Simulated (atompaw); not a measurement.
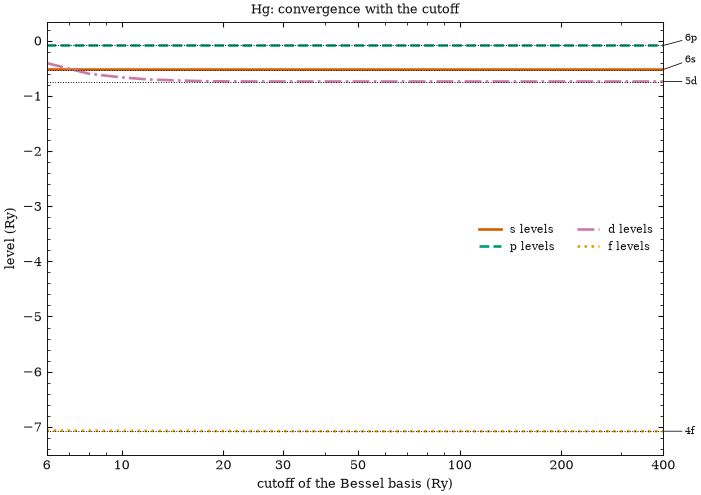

The pseudo-atom Hamiltonian at the reference potential is diagonalised in spherical Bessel functions (20 bohr box) up to the cutoff. Curves: the lowest levels of each channel that holds a bound state. Dotted lines: the all-electron valence levels.

Atompaw 4.2.0.5 input:

```
Hg 80
LDA-PW scalarrelativistic loggrid 2001 logderivrange -9 5 351
6 6 5 4 0 0
6 1 0
0 0 0
c
c
c
c
c
v
c
c
c
c
v
c
c
v
v
3
2.95 2.40 2.05 1.54
y
1.2
n
y
2.15
n
y
1.7
n
y
-3.9
n
bloechl sinc
bessel
```

Q: Check the spectrum for spurious states.

A: No ghost state below the valence levels in the s, p, d, f channels. The curves of the valence states settle on the dotted lines.

Q: Read the all-electron valence levels.

A: 6s: -0.52 Ry; 6p: -0.09 Ry; 5d: -0.74 Ry; 4f: -7.1 Ry.

Q: Which level is furthest from its value at the highest cutoff when the cutoff is lowest, 6 Ry?

A: 5d, by 0.33 Ry, against 0.01 Ry for 4f.

The run behind this took 22 s of wall time on one thread (processor not recorded).
